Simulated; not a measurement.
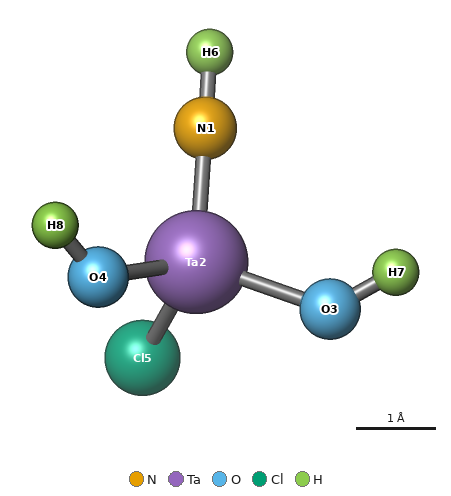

The input geometry of run 1 (ball-and-stick view, seen at a tilt; atoms are numbered from 1 in the order of the input). Sticks mark near contacts. Bond lengths as drawn: Cl–Ta 2.32 Å, H–N 1.01 Å, H–O 0.96 Å, N–Ta 1.76 Å and O–Ta 1.90 Å.

**What a change does: single-point calculation on TaNH₃ClO₂**

System: TaNH₃ClO₂.
Method of run 1: RKS PBE0-D4/def2-TZVPP.

The geometry comes from this level: PBE0-D4/def2-TZVP. Text and figures count atoms from 1; the logs count them from 0 in places.

## Input file, run 1
```yaml
crystal:
  periodic: [false, false, false]
  atoms:
    - {symbol: N, position_ang: [-0.826899, 0.881897, 0.863543]}
    - {symbol: Ta, position_ang: [0.123901, 0.078154, -0.380850]}
    - {symbol: O, position_ang: [1.873236, -0.238215, 0.288915]}
    - {symbol: O, position_ang: [-0.682114, -1.593120, -0.788318]}
    - {symbol: Cl, position_ang: [0.203698, 1.429506, -2.269683]}
    - {symbol: H, position_ang: [-1.374372, 1.364479, 1.555347]}
    - {symbol: H, position_ang: [2.263425, 0.004790, 1.128376]}
    - {symbol: H, position_ang: [-1.488676, -1.984491, -0.453228]}
basis:
  gaussian: {orbitals: def2-TZVPP}
hamiltonian: {xc: pbe0, dispersion: d4}
output: {orbitals: {seedname: orbitals}}
```

Hardware: 4 CPU threads, shared host.

## Output (run 1)
```
Functional definition: PBE0
  parameter a = 0.25
  parameter kappa = 0.804
  parameter beta = 0.06672455060314922
  exchange = (1 - a)*pbe_x(kappa = kappa, mu = beta*pi^2/3) + a*exact_x
  correlation = pbe_c(beta = beta)
1367 factors; their error is unknown
mean field evaluation 1: about -19687.2080 eV, gradient 1.0e2 eV
mean field evaluation 2: about -19582.8837 eV, gradient 2.4e2 eV
mean field evaluation 4: about -19704.8609 eV, gradient 2.3e1 eV
mean field evaluation 8: about -19705.9123 eV, gradient 1.7e-1 eV
mean field evaluation 16: about -19705.9649 eV, gradient 3.0e-4 eV
mean field -19705.96490469 eV, -724.1808530647 hartree, gradient 5.8e-5 eV, S^2 0.000000; 0 other end points of the search recorded, 0 dependent functions left out
reference -19705.96493547 eV, -724.1808541957 hartree; 28, 28 occupied and 205, 205 virtual orbitals, 1367 factors
Total energy: -19706.13349369 eV, -724.1870485960 hartree
```

For run 2 the input was changed thus:
```diff
-  gaussian: {orbitals: def2-TZVPP}
+  gaussian: {orbitals: "def2-QZVPP.json"}
```

How does run 2 compare with run 1?

The total energy of run 2 is 16.2 kcal/mol lower, which measures the change of settings and not a stability. The LUMO goes from −0.67 to −0.76 eV. The basis functions go from 233 to 412.

## Output (run 2)
```
Functional definition: PBE0
  parameter a = 0.25
  parameter kappa = 0.804
  parameter beta = 0.06672455060314922
  exchange = (1 - a)*pbe_x(kappa = kappa, mu = beta*pi^2/3) + a*exact_x
  correlation = pbe_c(beta = beta)
1560 factors; their error is unknown
mean field evaluation 1: about -19687.1795 eV, gradient 1.1e2 eV
mean field evaluation 2: about -19579.5676 eV, gradient 2.5e2 eV
mean field evaluation 4: about -19705.4828 eV, gradient 2.4e1 eV
mean field evaluation 8: about -19706.6400 eV, gradient 1.9e-1 eV
mean field evaluation 16: about -19706.6694 eV, gradient 4.1e-4 eV
mean field -19706.66938739 eV, -724.2067423265 hartree, gradient 2.7e-5 eV, S^2 0.000000; 0 other end points of the search recorded, 0 dependent functions left out
reference -19706.66942352 eV, -724.2067436540 hartree; 28, 28 occupied and 384, 384 virtual orbitals, 1560 factors
Total energy: -19706.83798174 eV, -724.2129380543 hartree
```

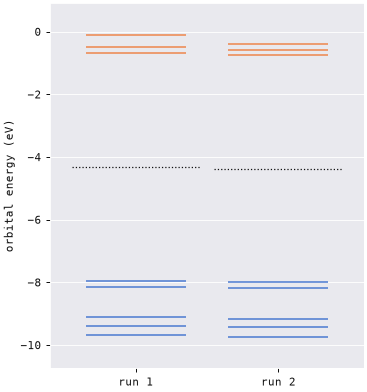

The five highest filled and three lowest empty orbital energies of the two runs; the dotted lines part filled from empty levels. The HOMO–LUMO gap is 7.28 eV in run 1 and 7.24 eV in run 2.

## The two runs side by side

| quantity | run 1 | run 2 |
| --- | --- | --- |
| outcome | converged | converged |
| total energy (hartree) | −724.187049 | −724.212938 |
| HOMO (eV) | −7.96 | −8.00 |
| LUMO (eV) | −0.67 | −0.76 |
| basis functions | 233 | 412 |
| wall time (shared host) | 2.6 s | 6 s |
